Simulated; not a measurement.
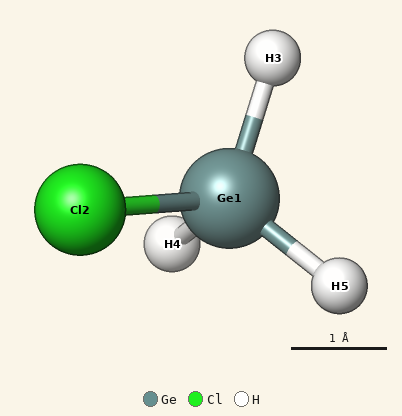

Figure 1. The starting structure (ball-and-stick view, seen at a tilt; atoms are numbered from 1 in the order of the input). Sticks mark near contacts. Bond lengths as drawn: Cl–Ge 2.18 Å and Ge–H 1.55 Å.

# GeH₃Cl: molecular dynamics (part 1 of 4)

The run: molecular dynamics of GeH₃Cl. Method and program: RKS PBE/def2-SVP.

It belongs to a series of runs on one base structure; here: dynamics from the start. Figures and captions count atoms from 1; the log counts them from 0 in places.

Input file
```yaml
crystal:
  periodic: [false, false, false]
  atoms:
    - { symbol: Ge, position_ang: [0.000352, 0.0, -0.0218] }
    - { symbol: Cl, position_ang: [9.2e-05, 0.0, 2.159421] }
    - { symbol: H, position_ang: [1.475907, 0.0, -0.488574] }
    - { symbol: H, position_ang: [-0.737376, 1.277829, -0.488823] }
    - { symbol: H, position_ang: [-0.737376, -1.277829, -0.488823] }
basis:
  gaussian: { orbitals: def2-SVP }
hamiltonian:
  xc: pbe
md:
  timestep: 0.5
  n_steps: 100
  ensemble: nvt_nose_hoover
  temperature: 300.0
  initial_velocities: maxwell_boltzmann
  seed: 112799
  nose_hoover: { tau: 50.0, chain_length: 5 }
```

Machine: 1 thread of Arm Neoverse V1, 24 GiB of memory available, shared host.

Launched with:
```bash
dft run input.yaml --threads 1 --pin off --max-ram 2048MiB --backend cpu --events-out ev --progress --plain --runs-dir out
```

Output
```
Engine: dft, aarch64-unknown-linux-gnu
Functional definition: PBE
  parameter kappa = 0.804
  parameter beta = 0.06672455060314922
  exchange = pbe_x(kappa = kappa, mu = beta*pi^2/3)
  correlation = pbe_c(beta = beta)
720 factors; their error is unknown
mean field evaluation 1: about -69064.7846 eV, gradient 2.3e1 eV
mean field evaluation 2: about -69064.7974 eV, gradient 2.6e1 eV
mean field evaluation 4: about -69065.5418 eV, gradient 1.0e0 eV
mean field evaluation 8: about -69065.5011 eV, gradient 4.2e-2 eV
mean field -69065.50107923 eV, -2538.1103503836 hartree, gradient 2.2e-5 eV, S^2 0.000000; 0 other end points of the search recorded, 0 dependent functions left out
the calculation of the forces begins
reference -69065.50110685 eV, -2538.1103513988 hartree; 26, 26 occupied and 39, 39 virtual orbitals, 720 factors
md step     0: t =     0.00 fs  T =   300.0 K  F+E_penalty+E_count = -69065.50107923 eV  E_kin = 0.116334 eV  conserved = -69065.38474523 eV  (23 SCF iters)
these checks for a lower state are left out or cut short: starts, cluster_reference, orbital_swaps, neighbouring_geometries, increment
720 factors; their error is unknown
mean field evaluation 16: about -69065.5421 eV, gradient 6.0e-1 eV
mean field -69065.49890693 eV, -2538.1102705533 hartree, gradient 2.0e-5 eV, S^2 0.000000; 0 other end points of the search recorded, 0 dependent functions left out
the calculation of the forces begins
reference -69065.49893456 eV, -2538.1102715685 hartree; 26, 26 occupied and 39, 39 virtual orbitals, 720 factors
md step     1: t =     0.50 fs  T =   294.4 K  F+E_penalty+E_count = -69065.49890693 eV  E_kin = 0.114164 eV  conserved = -69065.38474268 eV  (23 SCF iters)
[... from here on the SCF iterations and repeated set-up lines of each step are left out, up to the last step ...]
md step     2: t =     1.00 fs  T =   278.1 K  F+E_penalty+E_count = -69065.49255041 eV  E_kin = 0.107853 eV  conserved = -69065.38469852 eV  (22 SCF iters)
md step     3: t =     1.50 fs  T =   253.1 K  F+E_penalty+E_count = -69065.48277279 eV  E_kin = 0.098160 eV  conserved = -69065.38461535 eV  (22 SCF iters)
md step     4: t =     2.00 fs  T =   222.9 K  F+E_penalty+E_count = -69065.47093796 eV  E_kin = 0.086440 eV  conserved = -69065.38450519 eV  (23 SCF iters)
md step     5: t =     2.50 fs  T =   192.0 K  F+E_penalty+E_count = -69065.45881308 eV  E_kin = 0.074439 eV  conserved = -69065.38438942 eV  (22 SCF iters)
md step     6: t =     3.00 fs  T =   165.0 K  F+E_penalty+E_count = -69065.44823549 eV  E_kin = 0.063970 eV  conserved = -69065.38429334 eV  (22 SCF iters)
md step     7: t =     3.50 fs  T =   145.8 K  F+E_penalty+E_count = -69065.44071783 eV  E_kin = 0.056521 eV  conserved = -69065.38424002 eV  (22 SCF iters)
md step     8: t =     4.00 fs  T =   136.5 K  F+E_penalty+E_count = -69065.43709833 eV  E_kin = 0.052920 eV  conserved = -69065.38424179 eV  (23 SCF iters)
md step     9: t =     4.50 fs  T =   137.0 K  F+E_penalty+E_count = -69065.43735212 eV  E_kin = 0.053145 eV  conserved = -69065.38429628 eV  (22 SCF iters)
md step    10: t =     5.00 fs  T =   145.3 K  F+E_penalty+E_count = -69065.44062584 eV  E_kin = 0.056359 eV  conserved = -69065.38438744 eV  (23 SCF iters)
md step    11: t =     5.50 fs  T =   157.7 K  F+E_penalty+E_count = -69065.44548102 eV  E_kin = 0.061151 eV  conserved = -69065.38449133 eV  (24 SCF iters)
md step    12: t =     6.00 fs  T =   169.9 K  F+E_penalty+E_count = -69065.45025974 eV  E_kin = 0.065887 eV  conserved = -69065.38458396 eV  (23 SCF iters)
md step    13: t =     6.50 fs  T =   178.1 K  F+E_penalty+E_count = -69065.45345658 eV  E_kin = 0.069079 eV  conserved = -69065.38464760 eV  (23 SCF iters)
md step    14: t =     7.00 fs  T =   179.6 K  F+E_penalty+E_count = -69065.45399959 eV  E_kin = 0.069662 eV  conserved = -69065.38467396 eV  (24 SCF iters)
md step    15: t =     7.50 fs  T =   173.1 K  F+E_penalty+E_count = -69065.45139136 eV  E_kin = 0.067135 eV  conserved = -69065.38466337 eV  (23 SCF iters)
md step    16: t =     8.00 fs  T =   158.8 K  F+E_penalty+E_count = -69065.44571478 eV  E_kin = 0.061571 eV  conserved = -69065.38462264 eV  (24 SCF iters)
md step    17: t =     8.50 fs  T =   138.0 K  F+E_penalty+E_count = -69065.43753814 eV  E_kin = 0.053526 eV  conserved = -69065.38456157 eV  (24 SCF iters)
md step    18: t =     9.00 fs  T =   113.2 K  F+E_penalty+E_count = -69065.42776758 eV  E_kin = 0.043891 eV  conserved = -69065.38449057 eV  (23 SCF iters)
md step    19: t =     9.50 fs  T =    87.0 K  F+E_penalty+E_count = -69065.41748575 eV  E_kin = 0.033737 eV  conserved = -69065.38441879 eV  (24 SCF iters)
md step    20: t =    10.00 fs  T =    62.3 K  F+E_penalty+E_count = -69065.40780562 eV  E_kin = 0.024168 eV  conserved = -69065.38435466 eV  (23 SCF iters)
md step    21: t =    10.50 fs  T =    41.8 K  F+E_penalty+E_count = -69065.39974498 eV  E_kin = 0.016195 eV  conserved = -69065.38430166 eV  (23 SCF iters)
md step    22: t =    11.00 fs  T =    27.5 K  F+E_penalty+E_count = -69065.39414032 eV  E_kin = 0.010653 eV  conserved = -69065.38426503 eV  (20 SCF iters)
md step    23: t =    11.50 fs  T =    21.0 K  F+E_penalty+E_count = -69065.39157555 eV  E_kin = 0.008126 eV  conserved = -69065.38424703 eV  (17 SCF iters)
md step    24: t =    12.00 fs  T =    23.0 K  F+E_penalty+E_count = -69065.39234030 eV  E_kin = 0.008909 eV  conserved = -69065.38424906 eV  (17 SCF iters)
md step    25: t =    12.50 fs  T =    33.5 K  F+E_penalty+E_count = -69065.39640548 eV  E_kin = 0.012979 eV  conserved = -69065.38427144 eV  (17 SCF iters)
md step    26: t =    13.00 fs  T =    51.6 K  F+E_penalty+E_count = -69065.40341784 eV  E_kin = 0.019994 eV  conserved = -69065.38431328 eV  (21 SCF iters)
md step    27: t =    13.50 fs  T =    75.6 K  F+E_penalty+E_count = -69065.41271544 eV  E_kin = 0.029303 eV  conserved = -69065.38437220 eV  (24 SCF iters)
md step    28: t =    14.00 fs  T =   103.1 K  F+E_penalty+E_count = -69065.42336704 eV  E_kin = 0.039989 eV  conserved = -69065.38444296 eV  (23 SCF iters)
md step    29: t =    14.50 fs  T =   131.4 K  F+E_penalty+E_count = -69065.43424775 eV  E_kin = 0.050935 eV  conserved = -69065.38452111 eV  (23 SCF iters)
md step    30: t =    15.00 fs  T =   157.1 K  F+E_penalty+E_count = -69065.44413992 eV  E_kin = 0.060935 eV  conserved = -69065.38459670 eV  (24 SCF iters)
md step    31: t =    15.50 fs  T =   177.5 K  F+E_penalty+E_count = -69065.45188049 eV  E_kin = 0.068834 eV  conserved = -69065.38465875 eV  (24 SCF iters)
md step    32: t =    16.00 fs  T =   190.0 K  F+E_penalty+E_count = -69065.45653283 eV  E_kin = 0.073697 eV  conserved = -69065.38469545 eV  (23 SCF iters)
md step    33: t =    16.50 fs  T =   193.4 K  F+E_penalty+E_count = -69065.45756888 eV  E_kin = 0.074997 eV  conserved = -69065.38469678 eV  (24 SCF iters)
md step    34: t =    17.00 fs  T =   187.6 K  F+E_penalty+E_count = -69065.45502380 eV  E_kin = 0.072761 eV  conserved = -69065.38465717 eV  (24 SCF iters)
md step    35: t =    17.50 fs  T =   174.5 K  F+E_penalty+E_count = -69065.44957559 eV  E_kin = 0.067653 eV  conserved = -69065.38457844 eV  (23 SCF iters)
md step    36: t =    18.00 fs  T =   157.1 K  F+E_penalty+E_count = -69065.44250189 eV  E_kin = 0.060931 eV  conserved = -69065.38447313 eV  (22 SCF iters)
md step    37: t =    18.50 fs  T =   139.9 K  F+E_penalty+E_count = -69065.43548094 eV  E_kin = 0.054247 eV  conserved = -69065.38436280 eV  (22 SCF iters)
md step    38: t =    19.00 fs  T =   127.2 K  F+E_penalty+E_count = -69065.43025532 eV  E_kin = 0.049320 eV  conserved = -69065.38427378 eV  (23 SCF iters)
md step    39: t =    19.50 fs  T =   122.6 K  F+E_penalty+E_count = -69065.42822809 eV  E_kin = 0.047541 eV  conserved = -69065.38422878 eV  (23 SCF iters)
md step    40: t =    20.00 fs  T =   128.0 K  F+E_penalty+E_count = -69065.43010975 eV  E_kin = 0.049621 eV  conserved = -69065.38424015 eV  (22 SCF iters)
md step    41: t =    20.50 fs  T =   142.9 K  F+E_penalty+E_count = -69065.43572939 eV  E_kin = 0.055410 eV  conserved = -69065.38430473 eV  (22 SCF iters)
md step    42: t =    21.00 fs  T =   164.9 K  F+E_penalty+E_count = -69065.44407865 eV  E_kin = 0.063931 eV  conserved = -69065.38440528 eV  (23 SCF iters)
md step    43: t =    21.50 fs  T =   189.9 K  F+E_penalty+E_count = -69065.45357019 eV  E_kin = 0.073633 eV  conserved = -69065.38451669 eV  (24 SCF iters)
md step    44: t =    22.00 fs  T =   213.4 K  F+E_penalty+E_count = -69065.46241999 eV  E_kin = 0.082759 eV  conserved = -69065.38461409 eV  (24 SCF iters)
md step    45: t =    22.50 fs  T =   231.4 K  F+E_penalty+E_count = -69065.46903221 eV  E_kin = 0.089724 eV  conserved = -69065.38467928 eV  (23 SCF iters)
md step    46: t =    23.00 fs  T =   240.9 K  F+E_penalty+E_count = -69065.47228730 eV  E_kin = 0.093404 eV  conserved = -69065.38470445 eV  (23 SCF iters)
md step    47: t =    23.50 fs  T =   240.5 K  F+E_penalty+E_count = -69065.47168224 eV  E_kin = 0.093277 eV  conserved = -69065.38469031 eV  (24 SCF iters)
md step    48: t =    24.00 fs  T =   230.6 K  F+E_penalty+E_count = -69065.46733191 eV  E_kin = 0.089433 eV  conserved = -69065.38464457 eV  (23 SCF iters)
md step    49: t =    24.50 fs  T =   212.7 K  F+E_penalty+E_count = -69065.45986501 eV  E_kin = 0.082472 eV  conserved = -69065.38457713 eV  (23 SCF iters)
md step    50: t =    25.00 fs  T =   189.2 K  F+E_penalty+E_count = -69065.45026934 eV  E_kin = 0.073358 eV  conserved = -69065.38449929 eV  (24 SCF iters)
md step    51: t =    25.50 fs  T =   163.1 K  F+E_penalty+E_count = -69065.43972173 eV  E_kin = 0.063248 eV  conserved = -69065.38442203 eV  (23 SCF iters)
md step    52: t =    26.00 fs  T =   137.6 K  F+E_penalty+E_count = -69065.42942811 eV  E_kin = 0.053340 eV  conserved = -69065.38435113 eV  (24 SCF iters)
md step    53: t =    26.50 fs  T =   115.4 K  F+E_penalty+E_count = -69065.42050012 eV  E_kin = 0.044741 eV  conserved = -69065.38429334 eV  (24 SCF iters)
md step    54: t =    27.00 fs  T =    98.9 K  F+E_penalty+E_count = -69065.41385131 eV  E_kin = 0.038368 eV  conserved = -69065.38425304 eV  (23 SCF iters)
md step    55: t =    27.50 fs  T =    89.9 K  F+E_penalty+E_count = -69065.41012524 eV  E_kin = 0.034876 eV  conserved = -69065.38423298 eV  (20 SCF iters)
md step    56: t =    28.00 fs  T =    89.2 K  F+E_penalty+E_count = -69065.40964715 eV  E_kin = 0.034604 eV  conserved = -69065.38423466 eV  (20 SCF iters)
md step    57: t =    28.50 fs  T =    96.8 K  F+E_penalty+E_count = -69065.41239726 eV  E_kin = 0.037554 eV  conserved = -69065.38425827 eV  (21 SCF iters)
md step    58: t =    29.00 fs  T =   111.9 K  F+E_penalty+E_count = -69065.41800594 eV  E_kin = 0.043374 eV  conserved = -69065.38430263 eV  (22 SCF iters)
md step    59: t =    29.50 fs  T =   132.5 K  F+E_penalty+E_count = -69065.42577332 eV  E_kin = 0.051387 eV  conserved = -69065.38436479 eV  (24 SCF iters)
md step    60: t =    30.00 fs  T =   156.3 K  F+E_penalty+E_count = -69065.43471703 eV  E_kin = 0.060629 eV  conserved = -69065.38443858 eV  (23 SCF iters)
md step    61: t =    30.50 fs  T =   180.3 K  F+E_penalty+E_count = -69065.44366071 eV  E_kin = 0.069934 eV  conserved = -69065.38451860 eV  (24 SCF iters)
md step    62: t =    31.00 fs  T =   201.3 K  F+E_penalty+E_count = -69065.45135100 eV  E_kin = 0.078058 eV  conserved = -69065.38459336 eV  (23 SCF iters)
md step    63: t =    31.50 fs  T =   216.2 K  F+E_penalty+E_count = -69065.45662554 eV  E_kin = 0.083840 eV  conserved = -69065.38465089 eV  (23 SCF iters)
md step    64: t =    32.00 fs  T =   222.8 K  F+E_penalty+E_count = -69065.45860419 eV  E_kin = 0.086392 eV  conserved = -69065.38467871 eV  (23 SCF iters)
md step    65: t =    32.50 fs  T =   220.0 K  F+E_penalty+E_count = -69065.45688584 eV  E_kin = 0.085300 eV  conserved = -69065.38466593 eV  (23 SCF iters)
md step    66: t =    33.00 fs  T =   208.3 K  F+E_penalty+E_count = -69065.45170859 eV  E_kin = 0.080782 eV  conserved = -69065.38460809 eV  (24 SCF iters)
md step    67: t =    33.50 fs  T =   190.2 K  F+E_penalty+E_count = -69065.44401358 eV  E_kin = 0.073752 eV  conserved = -69065.38451006 eV  (23 SCF iters)
md step    68: t =    34.00 fs  T =   169.5 K  F+E_penalty+E_count = -69065.43536034 eV  E_kin = 0.065740 eV  conserved = -69065.38438836 eV  (23 SCF iters)
md step    69: t =    34.50 fs  T =   151.2 K  F+E_penalty+E_count = -69065.42766534 eV  E_kin = 0.058635 eV  conserved = -69065.38426950 eV  (23 SCF iters)
md step    70: t =    35.00 fs  T =   140.0 K  F+E_penalty+E_count = -69065.42279275 eV  E_kin = 0.054284 eV  conserved = -69065.38418332 eV  (23 SCF iters)
md step    71: t =    35.50 fs  T =   139.4 K  F+E_penalty+E_count = -69065.42209509 eV  E_kin = 0.054041 eV  conserved = -69065.38415382 eV  (23 SCF iters)
md step    72: t =    36.00 fs  T =   150.6 K  F+E_penalty+E_count = -69065.42604409 eV  E_kin = 0.058403 eV  conserved = -69065.38419038 eV  (22 SCF iters)
md step    73: t =    36.50 fs  T =   172.4 K  F+E_penalty+E_count = -69065.43408185 eV  E_kin = 0.066857 eV  conserved = -69065.38428402 eV  (23 SCF iters)
md step    74: t =    37.00 fs  T =   201.1 K  F+E_penalty+E_count = -69065.44474877 eV  E_kin = 0.077996 eV  conserved = -69065.38441073 eV  (23 SCF iters)
md step    75: t =    37.50 fs  T =   231.7 K  F+E_penalty+E_count = -69065.45604252 eV  E_kin = 0.089863 eV  conserved = -69065.38453988 eV  (23 SCF iters)
md step    76: t =    38.00 fs  T =   258.9 K  F+E_penalty+E_count = -69065.46588333 eV  E_kin = 0.100404 eV  conserved = -69065.38464402 eV  (23 SCF iters)
md step    77: t =    38.50 fs  T =   278.2 K  F+E_penalty+E_count = -69065.47254138 eV  E_kin = 0.107889 eV  conserved = -69065.38470551 eV  (23 SCF iters)
md step    78: t =    39.00 fs  T =   286.8 K  F+E_penalty+E_count = -69065.47492221 eV  E_kin = 0.111196 eV  conserved = -69065.38471895 eV  (23 SCF iters)
md step    79: t =    39.50 fs  T =   283.5 K  F+E_penalty+E_count = -69065.47267240 eV  E_kin = 0.109931 eV  conserved = -69065.38468882 eV  (24 SCF iters)
md step    80: t =    40.00 fs  T =   269.2 K  F+E_penalty+E_count = -69065.46612915 eV  E_kin = 0.104382 eV  conserved = -69065.38462555 eV  (24 SCF iters)
md step    81: t =    40.50 fs  T =   246.0 K  F+E_penalty+E_count = -69065.45616862 eV  E_kin = 0.095379 eV  conserved = -69065.38454243 eV  (24 SCF iters)
md step    82: t =    41.00 fs  T =   216.9 K  F+E_penalty+E_count = -69065.44400827 eV  E_kin = 0.084102 eV  conserved = -69065.38445205 eV  (24 SCF iters)
md step    83: t =    41.50 fs  T =   185.4 K  F+E_penalty+E_count = -69065.43101147 eV  E_kin = 0.071887 eV  conserved = -69065.38436592 eV  (24 SCF iters)
md step    84: t =    42.00 fs  T =   154.9 K  F+E_penalty+E_count = -69065.41851438 eV  E_kin = 0.060062 eV  conserved = -69065.38429054 eV  (23 SCF iters)
md step    85: t =    42.50 fs  T =   128.4 K  F+E_penalty+E_count = -69065.40769811 eV  E_kin = 0.049808 eV  conserved = -69065.38423262 eV  (24 SCF iters)
md step    86: t =    43.00 fs  T =   108.5 K  F+E_penalty+E_count = -69065.39948799 eV  E_kin = 0.042065 eV  conserved = -69065.38419487 eV  (24 SCF iters)
md step    87: t =    43.50 fs  T =    96.6 K  F+E_penalty+E_count = -69065.39449307 eV  E_kin = 0.037463 eV  conserved = -69065.38417969 eV  (20 SCF iters)
md step    88: t =    44.00 fs  T =    93.6 K  F+E_penalty+E_count = -69065.39296695 eV  E_kin = 0.036286 eV  conserved = -69065.38418778 eV  (18 SCF iters)
md step    89: t =    44.50 fs  T =    99.2 K  F+E_penalty+E_count = -69065.39479270 eV  E_kin = 0.038450 eV  conserved = -69065.38421868 eV  (23 SCF iters)
md step    90: t =    45.00 fs  T =   112.2 K  F+E_penalty+E_count = -69065.39948756 eV  E_kin = 0.043505 eV  conserved = -69065.38427038 eV  (24 SCF iters)
md step    91: t =    45.50 fs  T =   130.6 K  F+E_penalty+E_count = -69065.40623107 eV  E_kin = 0.050659 eV  conserved = -69065.38433997 eV  (23 SCF iters)
md step    92: t =    46.00 fs  T =   151.7 K  F+E_penalty+E_count = -69065.41391782 eV  E_kin = 0.058832 eV  conserved = -69065.38442145 eV  (24 SCF iters)
md step    93: t =    46.50 fs  T =   172.1 K  F+E_penalty+E_count = -69065.42124946 eV  E_kin = 0.066737 eV  conserved = -69065.38450817 eV  (24 SCF iters)
md step    94: t =    47.00 fs  T =   188.3 K  F+E_penalty+E_count = -69065.42686195 eV  E_kin = 0.073013 eV  conserved = -69065.38458844 eV  (23 SCF iters)
md step    95: t =    47.50 fs  T =   197.0 K  F+E_penalty+E_count = -69065.42950495 eV  E_kin = 0.076399 eV  conserved = -69065.38464844 eV  (23 SCF iters)
md step    96: t =    48.00 fs  T =   195.9 K  F+E_penalty+E_count = -69065.42825856 eV  E_kin = 0.075955 eV  conserved = -69065.38467388 eV  (24 SCF iters)
md step    97: t =    48.50 fs  T =   183.8 K  F+E_penalty+E_count = -69065.42276286 eV  E_kin = 0.071289 eV  conserved = -69065.38465168 eV  (23 SCF iters)
md step    98: t =    49.00 fs  T =   161.9 K  F+E_penalty+E_count = -69065.41341617 eV  E_kin = 0.062762 eV  conserved = -69065.38457514 eV  (24 SCF iters)
```

Run time: the PBE/def2-SVP dynamics run behind this (5 atoms in its input) took 2.1 min (wall time) on one thread of Arm Neoverse V1. The machine was shared, so the time is rough. The program was a development build.
